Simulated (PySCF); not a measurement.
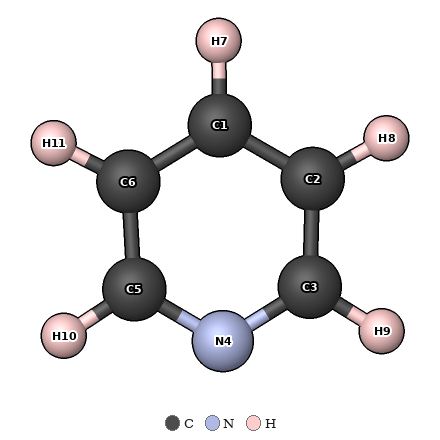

C₅H₅N, SMILES c1ccncc1. Vertical core-electron binding energies by ΔSCF (SCAN, cc-pCVTZ on the ionised atom, pcseg-1 elsewhere, spin-free X2C; PySCF, at a PBE0-D3(BJ)/def2-SVP geometry (no frequency check)), gas phase, against the vacuum level. One atom of each kind was ionised; within a panel, areas follow the number of like atoms, each panel is scaled alone, Gaussians of 0.4 eV full width. Only the regions named are shown. Lines closer than the width merge in the curve.

### Predict the C 1s and N 1s photoelectron lines.

```
level   atoms  binding energy (eV)
 C 1s  C3, C5                291.4
 C 1s      C1                291.0
 C 1s  C2, C6                290.7
 N 1s      N4                404.7
```

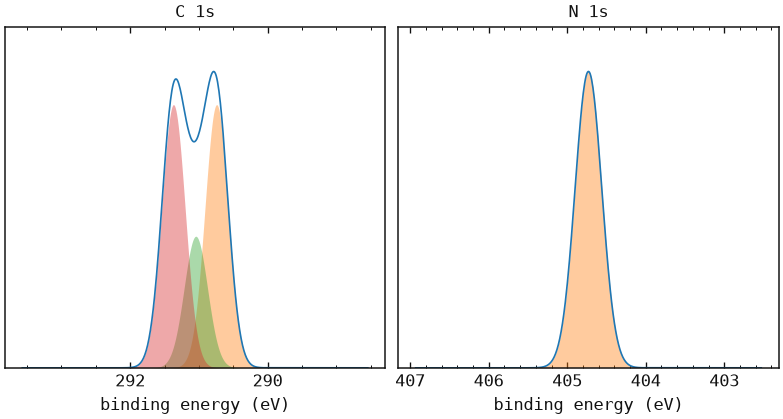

Time and hardware: the PySCF run behind this (11 atoms in its input) took 62 s of wall time on one thread of Arm Neoverse N1, with a peak memory of 0.57 GiB. The host was shared, so the time is rough.
